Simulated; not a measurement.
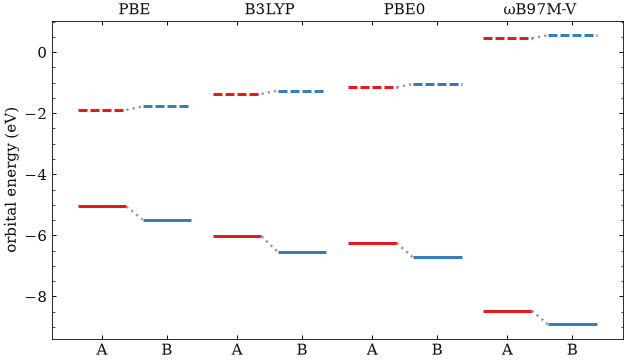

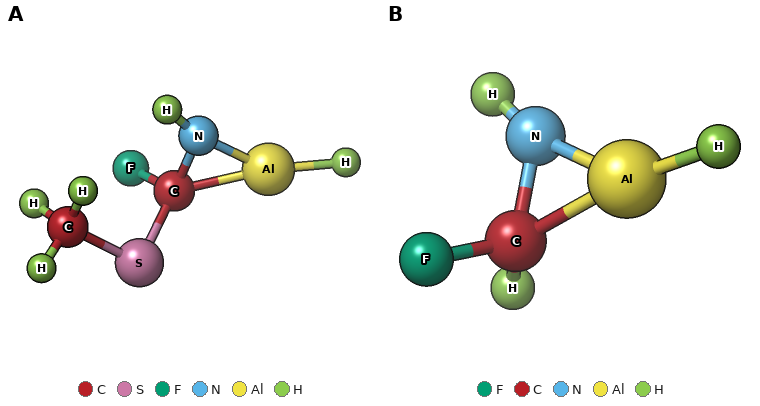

One change: A, C₂H₅AlFNS (SMILES CS[C@@]1(F)[NH][AlH]1), becomes B, CH₃AlFN (SMILES F[C@H]1[NH][AlH]1). CH₃S (bound through S) on C is replaced by H. HOMO (solid) and LUMO (dashed) computed in def2-TZVPP at PBE0-D4/def2-TZVP geometries, both minima by their frequencies, gas phase. Empty levels above zero depend strongly on the basis.

What does the change do to HOMO and LUMO?

PBE: the HOMO falls by 0.43 eV, the LUMO rises by 0.12 eV, and the separation goes from 3.16 to 3.70 eV. B3LYP: the HOMO falls by 0.51 eV, the LUMO rises by 0.11 eV, and the separation goes from 4.67 to 5.28 eV. PBE0: the HOMO falls by 0.46 eV, the LUMO rises by 0.11 eV, and the separation goes from 5.10 to 5.68 eV. ωB97M-V: the HOMO falls by 0.45 eV, the LUMO rises by 0.11 eV, and the separation goes from 8.92 to 9.48 eV.

Do the functionals agree on the effect?

They agree on the direction for both levels; the HOMO shift lies between −0.51 and −0.43 eV and the LUMO shift between 0.11 and 0.12 eV, while the separations themselves differ by up to 5.8 eV between functionals.

Note: one conformer of each flexible molecule.
